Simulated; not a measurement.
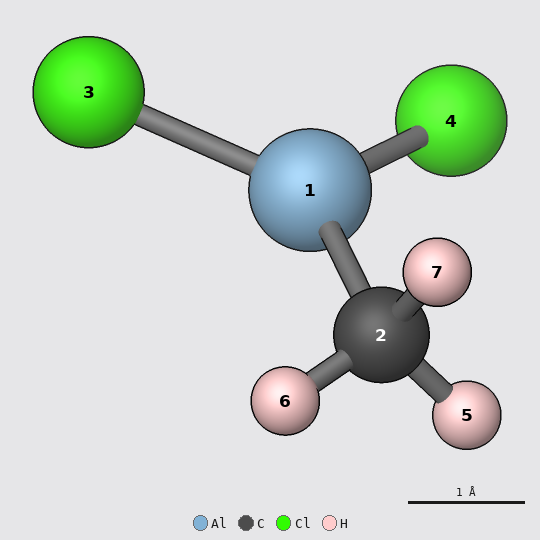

Orthographic view with a scale bar. The geometry was computed by an optimisation with PBE0-D4/def2-TZVP.

Reconstruct the coordinates (Å) as seen: x to the right, y up, z towards the viewer, origin at the mean of the atomic positions.

```xyz
7
CH3AlCl2
Al  -0.31   0.61  -0.67
C    0.31  -0.64   0.67
Cl  -2.22   1.46  -0.59
Cl   0.91   1.21  -2.26
H    1.04  -1.33   0.26
H   -0.52  -1.21   1.09
H    0.79  -0.10   1.49
```

Cost: the PBE0-D4/def2-TZVP relaxation behind this (7 atoms in its input) took 12 s (wall time) on 8 threads of Arm Neoverse V1. The host was shared, so the time is rough. The program was a development build.
